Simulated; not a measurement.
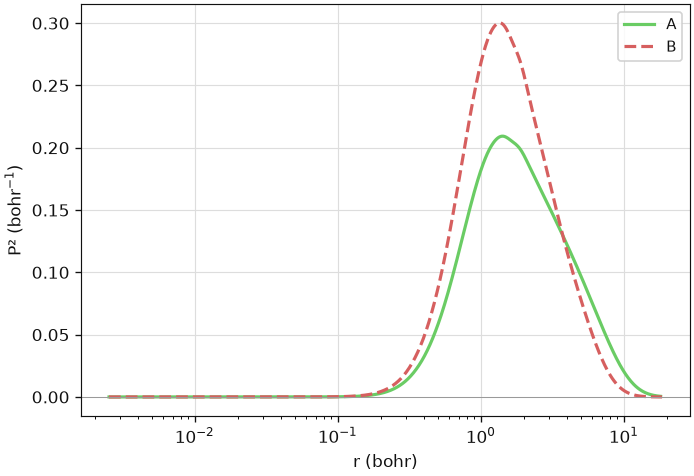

The neutral calcium atom was computed in two configurations: [Ar] 3d1 4p1 (high spin); [Ar] 3d2 (high spin). Theory: non-relativistic Kohn-Sham, SCAN, spin-polarised, spherical densities, point nucleus (computed with the in-house radial solver).

The plot shows P² of the 3d up orbital in both runs.

Question: Which curve belongs to which run?

Answer: A is [Ar] 3d2 (high spin) (⟨r⟩ = 4.13 bohr, eigenvalue −0.806 eV); B is [Ar] 3d1 4p1 (high spin) (⟨r⟩ = 3.02 bohr, eigenvalue −1.53 eV). The orbital is smaller where the other electrons screen the nucleus less.

Cost: of two timed runs behind this, the shorter took 0.2 s of wall time and the longer 0.22 s, on one thread (processor not recorded).
